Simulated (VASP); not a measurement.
## Initial- and final-state core-level shifts of FeC17

Wanted: the chemical shifts that photoemission would resolve in FeC17.

Main program and level: VASP 6.6.1; PBEsol, spin-polarised from a ferromagnetic start; plane waves and PAW (Fe, C), in the first sound run; inputs show where later runs differ.

### 1. The structure

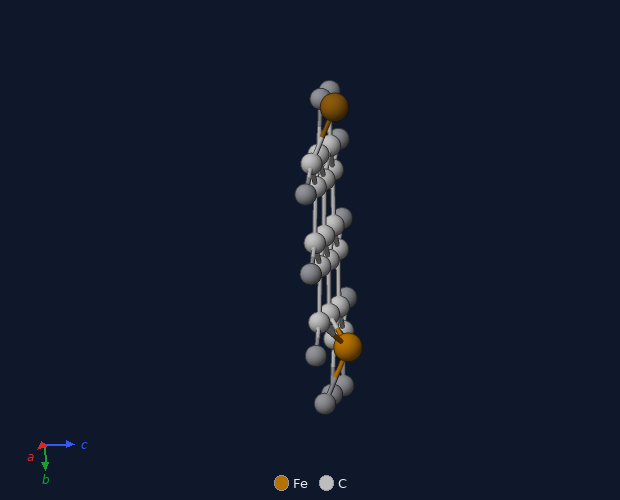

Start, viewed from the side, with the c axis across the page; iron orange, carbon light grey. Some periodic images of atoms are drawn too.

The cell holds 18 atoms: 1 Fe and 17 C. Its edges and angles: a = 7.401 Å, b = 7.401 Å, c = 14.635 Å, α = 90.0°, β = 90.0°, γ = 120.0°. It derives from C. In the sheet, Fe replaces an atom. Regions: centre, 4 atoms (1 Fe and 3 C); next shell, 9 atoms (9 C); far, 5 atoms (5 C). Vacuum lies along c.

### 2. Relaxation

The atoms are relaxed first inside the given cell, which is kept (ISIF = 0), since local probes depend on the positions.

Contents of INCAR:

```
SYSTEM = FeC17
PREC = Normal
ENCUT = 400
EDIFF = 1E-05
NELM = 100
ISMEAR = 0
SIGMA = 0.1
LREAL = Auto
ALGO = Fast
GGA = PS
NBANDS = 69
ISPIN = 2
MAGMOM = 3 0 0 0.3 0.3 0.3 0.3 0.3 0.3 0 0 0 0.3 0 0 0.3 0.3 0
LASPH = .TRUE.
LMAXMIX = 4
LORBIT = 11
LWAVE = .FALSE.
LCHARG = .FALSE.
NCORE = 8
IBRION = 2
NSW = 50
ISIF = 0
EDIFFG = -0.05
```

Contents of POSCAR:

```
FeC17
1.0
    7.4010000000      0.0000000000      0.0000000000
   -3.7005000000      6.4094540134      0.0000000000
    0.0000000000      0.0000000000     14.6346472873
Fe C
1 17
Direct
    0.7772570720      0.8883278090      0.5216830400
    0.2205405750      0.1068602130      0.4824348460
    0.2245693360      0.7765641000      0.4824336250
    0.4456315410      0.8887890200      0.4823195890
    0.8898563940      0.1131519520      0.4818573640
    0.1102166870      0.8909801750      0.4818243570
    0.7757287440      0.2215165150      0.4812150070
    0.7763825090      0.5517187670      0.4812127690
    0.5509284870      0.7746471800      0.4808438070
    0.4481642610      0.2240183270      0.4807892690
    0.2178535640      0.4391989870      0.4807596010
    0.1076924110      0.5501434370      0.4806500090
    0.4479486680      0.5590788230      0.4801737110
    0.5544416150      0.4472233840      0.4800064590
    0.8868160200      0.4440775830      0.4796813790
    0.8876882140      0.7750850180      0.4796134070
    0.1060240060      0.2190940870      0.4794485360
    0.5577015700      0.1090920660      0.4783169600
```

Contents of KPOINTS:

```
Automatic mesh
0
Gamma
3 3 1
0 0 0
```

Potentials, in the order of the species: Fe and C (PBE family, release 64).

Run with:

```sh
$ mpirun -np 8 vasp_std
```

The program printed:

```text
[banner, memory and clock lines left out]
running    8 mpi-ranks, on    1 nodes
 distrk:  each k-point on    8 cores,    1 groups
 distr:  one band on    8 cores,    1 groups

 POSCAR found type information on POSCAR FeC
 POSCAR found :  2 types and      18 ions
|                                                                             |
|           W    W    AA    RRRRR   N    N  II  N    N   GGGG   !!!           |
|           W    W   A  A   R    R  NN   N  II  NN   N  G    G  !!!           |
|           W    W  A    A  R    R  N N  N  II  N N  N  G       !!!           |
|           W WW W  AAAAAA  RRRRR   N  N N  II  N  N N  G  GGG   !            |
|           WW  WW  A    A  R   R   N   NN  II  N   NN  G    G                |
|           W    W  A    A  R    R  N    N  II  N    N   GGGG   !!!           |
|                                                                             |
|     For optimal performance we recommend to set                             |
|       NCORE = 2 up to number-of-cores-per-socket                            |
|     NCORE specifies how many cores store one orbital (NPAR=cpu/NCORE).      |
|     This setting can greatly improve the performance of VASP for DFT.       |
|     The default, NCORE=1 might be grossly inefficient on modern             |
|     multi-core architectures or massively parallel machines. Do your        |
|     Unfortunately you need to use the default for GW and RPA                |
|     calculations (for HF NCORE is supported but not extensively tested      |
|     yet).                                                                   |
|                                                                             |

|                                                                             |
|               ----> ADVICE to this user running VASP <----                  |
|                                                                             |
|     You enforced a specific xc type in the INCAR file but a different       |
|     [... a line on the potential file left out ...]
|     I HOPE YOU KNOW WHAT YOU ARE DOING!                                     |
|                                                                             |

 LDA part: xc-table for (Slater+PW92), standard interpolation
 POSCAR, INCAR and KPOINTS ok, starting setup
 FFT: planning ... GRIDC
 FFT: planning ... GRID_SOFT
 FFT: planning ... GRID
 WAVECAR not read
 entering main loop
       N       E                     dE             d eps       ncg     rms          rms(c)
DAV:   1     0.564164252471E+03    0.56416E+03   -0.24965E+04  1420   0.691E+02
DAV:   2    -0.842752621948E+02   -0.64844E+03   -0.59241E+03  1963   0.214E+02
DAV:   3    -0.177138680762E+03   -0.92863E+02   -0.91329E+02  1792   0.858E+01
DAV:   4    -0.181077931209E+03   -0.39393E+01   -0.39212E+01  2008   0.242E+01
DAV:   5    -0.181161554371E+03   -0.83623E-01   -0.83320E-01  2032   0.275E+00    0.458E+01
RMM:   6    -0.191769823676E+03   -0.10608E+02   -0.14282E+02  1586   0.618E+01    0.713E+01
RMM:   7    -0.169267369107E+03    0.22502E+02   -0.28614E+01  1388   0.319E+01    0.232E+01
RMM:   8    -0.160984871622E+03    0.82825E+01   -0.13393E+01  1430   0.176E+01    0.176E+01
RMM:   9    -0.160326164140E+03    0.65871E+00   -0.71664E+00  1384   0.822E+00    0.641E+00
RMM:  10    -0.161731182631E+03   -0.14050E+01   -0.26189E+00  1572   0.587E+00    0.359E+00
RMM:  11    -0.163577789994E+03   -0.18466E+01   -0.92757E-01  1433   0.306E+00    0.227E+00
RMM:  12    -0.164355048529E+03   -0.77726E+00   -0.58388E-01  1383   0.164E+00    0.147E+00
RMM:  13    -0.164472859234E+03   -0.11781E+00   -0.17890E-01  1512   0.127E+00    0.157E+00
RMM:  14    -0.164586084078E+03   -0.11322E+00   -0.66326E-02  1386   0.574E-01    0.105E+00
RMM:  15    -0.164708170069E+03   -0.12209E+00   -0.69425E-02  1393   0.500E-01    0.477E-01
RMM:  16    -0.164732604506E+03   -0.24434E-01   -0.28433E-02  1483   0.281E-01    0.243E-01
RMM:  17    -0.164736376700E+03   -0.37722E-02   -0.90467E-03  1507   0.191E-01    0.120E-01
RMM:  18    -0.164737012495E+03   -0.63580E-03   -0.12112E-03  1494   0.889E-02    0.131E-01
RMM:  19    -0.164739154707E+03   -0.21422E-02   -0.48849E-04  1395   0.554E-02    0.121E-01
RMM:  20    -0.164742351368E+03   -0.31967E-02   -0.37492E-04  1388   0.459E-02    0.104E-01
RMM:  21    -0.164744653229E+03   -0.23019E-02   -0.32366E-04  1241   0.367E-02    0.578E-02
RMM:  22    -0.164745505323E+03   -0.85209E-03   -0.12014E-04  1169   0.214E-02    0.296E-02
RMM:  23    -0.164745939262E+03   -0.43394E-03   -0.42340E-05  1162   0.160E-02    0.850E-03
RMM:  24    -0.164746145622E+03   -0.20636E-03   -0.12710E-05  1057   0.924E-03    0.507E-03
RMM:  25    -0.164746280619E+03   -0.13500E-03   -0.97061E-06  1041   0.824E-03    0.887E-03
RMM:  26    -0.164746314400E+03   -0.33780E-04   -0.36145E-06   972   0.622E-03    0.484E-03
RMM:  27    -0.164746321979E+03   -0.75788E-05   -0.12014E-06   837   0.408E-03
   1 F= -.16474632E+03 E0= -.16473910E+03  d E =-.164746E+03  mag=     0.0022
 curvature:   0.00 expect dE= 0.000E+00 dE for cont linesearch  0.000E+00
 trial: gam= 0.00000 g(F)=  0.136E+02 g(S)=  0.000E+00 ort = 0.000E+00 (trialstep = 0.100E+01)
 search vector abs. value=  0.136E+02
 bond charge predicted
       N       E                     dE             d eps       ncg     rms          rms(c)
DAV:   1    -0.147378931026E+03    0.17367E+02   -0.20308E+03  1435   0.154E+02    0.196E+01
RMM:   2    -0.158967906876E+03   -0.11589E+02   -0.10676E+02  1382   0.440E+01    0.223E+01
RMM:   3    -0.167264579771E+03   -0.82967E+01   -0.32733E+01  1741   0.221E+01    0.405E+01
RMM:   4    -0.159386197897E+03    0.78784E+01   -0.50579E+00  1412   0.829E+00    0.126E+01
RMM:   5    -0.159424444900E+03   -0.38247E-01   -0.19046E+00  1697   0.314E+00    0.108E+01
RMM:   6    -0.159417178782E+03    0.72661E-02   -0.40961E-01  1469   0.214E+00    0.804E+00
RMM:   7    -0.158988408749E+03    0.42877E+00   -0.56428E-01  1490   0.180E+00    0.609E+00
RMM:   8    -0.157592230390E+03    0.13962E+01   -0.12173E+00  1478   0.278E+00    0.288E+00
RMM:   9    -0.158365843657E+03   -0.77361E+00   -0.32325E-01  1504   0.164E+00    0.164E+00
RMM:  10    -0.159008613365E+03   -0.64277E+00   -0.24854E-01  1430   0.105E+00    0.118E+00
RMM:  11    -0.159347365610E+03   -0.33875E+00   -0.98590E-02  1467   0.683E-01    0.973E-01
RMM:  12    -0.159422726712E+03   -0.75361E-01   -0.20006E-02  1598   0.338E-01    0.880E-01
RMM:  13    -0.159425421019E+03   -0.26943E-02   -0.31654E-03  1518   0.151E-01    0.873E-01
RMM:  14    -0.159426605055E+03   -0.11840E-02   -0.12875E-03  1499   0.120E-01    0.918E-01
RMM:  15    -0.159420567031E+03    0.60380E-02   -0.12480E-03  1513   0.120E-01    0.958E-01
RMM:  16    -0.159415726177E+03    0.48409E-02   -0.58358E-04  1419   0.658E-02    0.966E-01
RMM:  17    -0.159450370776E+03   -0.34645E-01   -0.30167E-03  1454   0.161E-01    0.965E-01
RMM:  18    -0.159445940513E+03    0.44303E-02   -0.25685E-04  1400   0.624E-02    0.974E-01
RMM:  19    -0.159474511955E+03   -0.28571E-01   -0.39496E-03  1526   0.204E-01    0.910E-01
RMM:  20    -0.159648645258E+03   -0.17413E+00   -0.79218E-02  2126   0.803E-01    0.659E-01
RMM:  21    -0.159743586871E+03   -0.94942E-01   -0.12838E-02  1873   0.366E-01    0.452E-01
RMM:  22    -0.159802660080E+03   -0.59073E-01   -0.68659E-03  1587   0.205E-01    0.307E-01
RMM:  23    -0.159839967971E+03   -0.37308E-01   -0.42437E-03  1575   0.139E-01    0.188E-01
RMM:  24    -0.159861155168E+03   -0.21187E-01   -0.17639E-03  1524   0.962E-02    0.184E-01
RMM:  25    -0.159867615971E+03   -0.64608E-02   -0.94956E-04  1505   0.104E-01    0.116E-01
RMM:  26    -0.159873172569E+03   -0.55566E-02   -0.51088E-04  1486   0.683E-02    0.455E-02
RMM:  27    -0.159874439616E+03   -0.12670E-02   -0.23162E-04  1442   0.511E-02    0.484E-02
RMM:  28    -0.159874778908E+03   -0.33929E-03   -0.50969E-05  1170   0.318E-02    0.360E-02
RMM:  29    -0.159875461846E+03   -0.68294E-03   -0.56419E-05  1170   0.202E-02    0.381E-02
RMM:  30    -0.159875708522E+03   -0.24668E-03   -0.13452E-04  1259   0.397E-02    0.215E-02
RMM:  31    -0.159875895004E+03   -0.18648E-03   -0.23022E-05  1123   0.173E-02    0.178E-02
RMM:  32    -0.159875895522E+03   -0.51826E-06   -0.12088E-05  1048   0.113E-02
   2 F= -.15987590E+03 E0= -.15986984E+03  d E =0.487043E+01  mag=     2.1005
[... from here on, the cycles between the ionic steps are left out ...]
   3 F= -.16652727E+03 E0= -.16652318E+03  d E =-.178095E+01  mag=     0.0133
   4 F= -.16653923E+03 E0= -.16653543E+03  d E =-.179290E+01  mag=     0.0007
   5 F= -.16630667E+03 E0= -.16630182E+03  d E =0.232560E+00  mag=    -0.0003
   6 F= -.16672388E+03 E0= -.16672001E+03  d E =-.184652E+00  mag=    -0.0000
   7 F= -.16686936E+03 E0= -.16686426E+03  d E =-.145485E+00  mag=     0.0000
   8 F= -.16687067E+03 E0= -.16686541E+03  d E =-.146792E+00  mag=     0.0000
   9 F= -.16698238E+03 E0= -.16697696E+03  d E =-.111712E+00  mag=     0.0000
  10 F= -.16702681E+03 E0= -.16702090E+03  d E =-.156136E+00  mag=    -0.0000
  11 F= -.16709485E+03 E0= -.16708840E+03  d E =-.680384E-01  mag=    -0.0000
  12 F= -.16709591E+03 E0= -.16708938E+03  d E =-.690996E-01  mag=    -0.0000
  13 F= -.16715325E+03 E0= -.16714541E+03  d E =-.573452E-01  mag=    -0.0001
  14 F= -.16716410E+03 E0= -.16715547E+03  d E =-.681926E-01  mag=    -0.0003
  15 F= -.16720183E+03 E0= -.16719251E+03  d E =-.377275E-01  mag=    -0.0025
  16 F= -.16720280E+03 E0= -.16719334E+03  d E =-.386978E-01  mag=    -0.0076
  17 F= -.16722831E+03 E0= -.16721876E+03  d E =-.255150E-01  mag=     0.0001
  18 F= -.16722839E+03 E0= -.16721884E+03  d E =-.255892E-01  mag=    -0.0008
  19 F= -.16723170E+03 E0= -.16722222E+03  d E =-.331147E-02  mag=    -0.0042
  20 F= -.16723174E+03 E0= -.16722224E+03  d E =-.335026E-02  mag=    -0.0077
  21 F= -.16723223E+03 E0= -.16722267E+03  d E =-.492819E-03  mag=     0.0003
 trial-energy change:   -0.000493  1 .order   -0.000449   -0.001674    0.000776
 step:   0.3743(harm=  0.3623)  dis= 0.00155  next Energy=  -167.232343 (dE=-0.606E-03)
 bond charge predicted
       N       E                     dE             d eps       ncg     rms          rms(c)
DAV:   1    -0.167232345083E+03   -0.12469E-03   -0.11040E-02  1568   0.383E-01    0.237E-02
RMM:   2    -0.167232350754E+03   -0.56704E-05   -0.14980E-04  1393   0.598E-02    0.282E-02
RMM:   3    -0.167232355355E+03   -0.46012E-05   -0.55302E-05  1325   0.358E-02
  22 F= -.16723236E+03 E0= -.16722287E+03  d E =-.618782E-03  mag=     0.0002
 curvature:  -0.24 expect dE=-0.122E-03 dE for cont linesearch -0.154E-05
 trial: gam= 0.21723 g(F)=  0.517E-03 g(S)=  0.000E+00 ort =-0.164E-03 (trialstep = 0.499E+00)
 search vector abs. value=  0.641E-03
 reached required accuracy - stopping structural energy minimisation
```

Wall time 3.5 min (8 MPI ranks of Intel Xeon 6975P-C (Granite Rapids), shared host); peak memory 1.3 GiB.

The logs omit lines about the potential files and the build; timing stands in the text.

[end of part 1 of 4]

[Lines on the potential files, build, host, timing and source positions are cut from VASP's logs without a mark.]

[Logs are printed without paths, hosts, clocks, repeated set-up lines and the standing remarks that a program may print on its own settings, such as how far it seeks lower states.]

[Hosts, paths, dates, database ids (printed as entryN), source tags and the programs' standing remarks are cut or masked in the printed files.]
